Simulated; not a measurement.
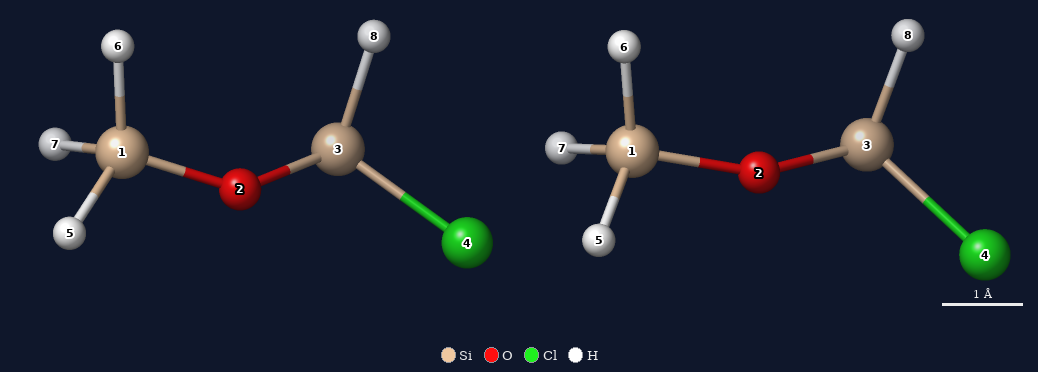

Two geometries of Si$_{2}$H$_{4}$OCl (multiplicity 2) (coarse preliminary run), drawn at one scale. One is the start of a relaxation, the other its converged end. A ball-and-stick model, seen at a tilt.

All numbers below come from UKS PBE-D4/def2-SVP. (force threshold 0.03 eV/Å; at most 200 steps)

Which geometry has the lower energy?

Answer. The right one is the relaxed one. The start comes from a force field. Over 8 geometry steps the energy falls by 0.204 eV. Largest force component: 2.4 eV/Å at the start, 0.018 eV/Å at the end. The forces were under the threshold at step 5 (counted from 0), but the run went on from there. O2 moves most after the best rigid fit: 0.23 Å. Largest moves by element: O 0.23 Å, H 0.20 Å, Cl 0.17 Å, Si 0.14 Å. Among the contacts that change: Si1–O2 1.605 → 1.677 Å, Si3–Cl4 2.045 → 2.086 Å, Si1–H6 1.470 → 1.504 Å, Si3–H8 1.552 → 1.519 Å. Bond angles that change, for instance: Si1–O2–Si3 138.6° → 152.6°, O2–Si1–H6 113.9° → 109.7°, Cl4–Si3–H8 103.7° → 107.3°. The run took 6 s on 4 threads of INTEL XEON PLATINUM 8581C @ 2.30GHz, with other jobs on the host.

Hardware: 4 threads of Intel Xeon Platinum 8581C. The machine was shared with other jobs. The program was a development build.
